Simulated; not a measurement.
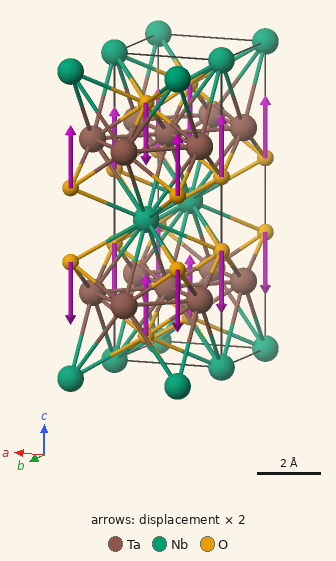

A relaxation of solid Ta$_{2}$NbO$_{2}$ (a generated structure, set up in I4/mmm) (coarse preliminary run). The starting structure is drawn; purple arrows show the displacements (the part carried along by the change of the cell is left out), magnified 2 times.

A ball-and-stick model of the conventional cell (2 times the calculation's cell), repeated 1 × 2 × 1 with one cell outlined, seen from a free direction. Lengths and directions refer to the drawn axes.

Computed with DFT PBE, scalar-relativistic, plane waves, PAW. Set-up: plane-wave cutoff 420 eV; k-point mesh 6 × 6 × 6; occupations gaussian; smearing width 0.1 eV; no spin polarisation; cell and atoms relaxed; force threshold 0.04 eV/Å; at most 70 steps.

Question: What happened in the run?

Answer: After 13 accepted moves (16 points after the start) the energy has fallen by 594 meV per atom. Largest force component: 0.76 eV/Å at the start, 0.0054 eV/Å at the end. Pressure: 10.03 GPa at the start and 0.18 GPa at the end. The line search rejected the trial step at point 11 of the run, counted from 0. The SCF was repeated twice at an unchanged geometry on a basis and grid sized afresh for the cell, which shifted the energy by 33.5 meV per atom at most. The largest moves relative to the cell, 1.01 Å, are those of O atoms. Ta and Nb stay in place. The volume changes by +13.0 %, with a = b 3.677 → 4.248 Å (+15.5 %), c 9.921 → 8.404 Å (−15.3 %). Among the contacts that change: Nb–O 3.762 → 2.172 Å, Nb–O 2.863 → 3.625 Å, Ta–Ta 2.600 → 3.004 Å, O–Ta 2.241 → 2.125 Å. New near contacts form: Nb–O (3.76 → 2.17 Å). Among the angles between lasting bonds that change: Ta–O–Ta 110.3° → 176.2°, Ta–O–Ta 70.9° → 89.9°. The space group stays I4/mmm (No. 139).

The PBE cell relaxation behind this (5 atoms in its input) took 59 s on one thread of Intel Xeon Platinum 8223CL (Skylake/Cascade Lake), with a peak memory of 0.45 GiB. Command: `dft run input.yaml --threads 1 --pin off --max-ram 2560MiB --backend cpu --events-out ev --progress --plain --runs-dir out`. The host was shared, and the program was a development build.
